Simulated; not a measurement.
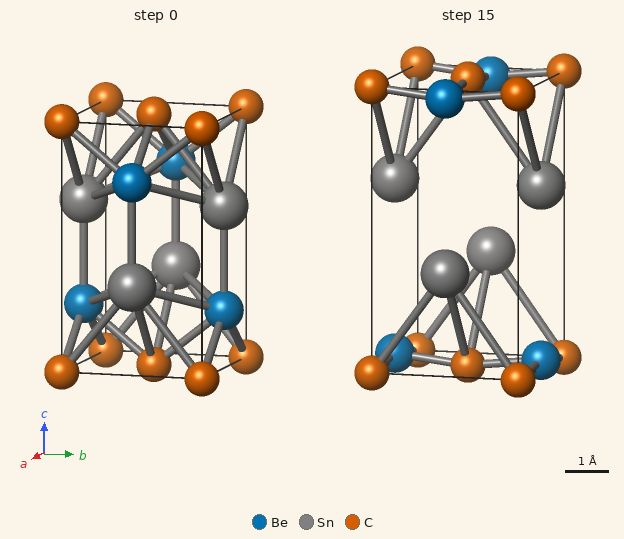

The structure of crystalline BeSnC (built on the LaSF type) (coarse preliminary run) before (left) and after (right) a relaxation, at one scale.

The picture is a ball-and-stick view of the cell of the calculation, seen slightly off an axis.

Case: LaSF type (P4/nmm, No. 129).

These are results of an electronic-structure code, DFT PBE, scalar-relativistic, plane waves, PAW, not measurements.

Input
```yaml
crystal:
  lattice:
    - [3.4987129059, 0.0, 0.0]
    - [0.0, 3.4987129059, 0.0]
    - [0.0, 0.0, 6.0361847963]
  atoms:
    - { symbol: Be, position: [0.5, 0.0, 0.2305] }
    - { symbol: Be, position: [0.0, 0.5, 0.7695] }
    - { symbol: Sn, position: [0.5, 0.0, 0.648] }
    - { symbol: Sn, position: [0.0, 0.5, 0.352] }
    - { symbol: C, position: [0.0, 0.0, 0.0] }
    - { symbol: C, position: [0.5, 0.5, 0.0] }
basis:
  ecutwfc: 420
kpoints:
  mp_grid: { grid: [6, 6, 4] }
hamiltonian:
  xc: pbe
scf:
  occupations: { method: gaussian, width: 0.1 }
  lower_state_search: "off"
output:
  forces: true
  stress: true
  eigenvalues: true
relax:
  adjacent_minimum: "off"
  f_tol: 0.04
  max_steps: 70
  cell: { stress_tol: 0.4 }
```

Command:
```bash
dft run input.yaml --threads 1 --pin off --max-ram 2560MiB --backend cpu --events-out ev --progress --plain --runs-dir out
```

Summarise the run.

Answer. The largest moves relative to the cell, 1.39 Å, are those of Be1 and Be2. Be2 goes along +c. By element the largest moves are Be 1.39 Å, Sn 0.05 Å. C stays in place. The volume changes by +24.3 %, with a = b 3.499 → 3.649 Å (+4.3 %), c 6.036 → 6.898 Å (+14.3 %). Some distances before and after: Be1–Sn3 2.520 → 4.217 Å, Be1–Sn4 2.580 → 3.438 Å, Be1–Sn3 (another image) 3.516 → 2.682 Å, Be1–C5 2.235 → 1.836 Å. The space group stays P4/nmm (No. 129). Over 12 accepted moves (15 points after the start) the energy falls by 568 meV per atom. Largest force component: 3 eV/Å at the start, 0.0046 eV/Å at the end. Pressure: 8.47 GPa at the start and −0.01 GPa at the end. The line search rejected the trial step at point 10 of the run, counted from 0. The SCF was repeated twice at an unchanged geometry on a basis and grid sized afresh for the cell, which shifted the energy by 6.9 meV per atom at most.

Timing: the PBE cell relaxation behind this (6 atoms in its input) took 63 s (wall time) on one thread of Arm Neoverse V2, with a peak memory of 0.38 GiB. The host was shared with other jobs. The program was a development build.
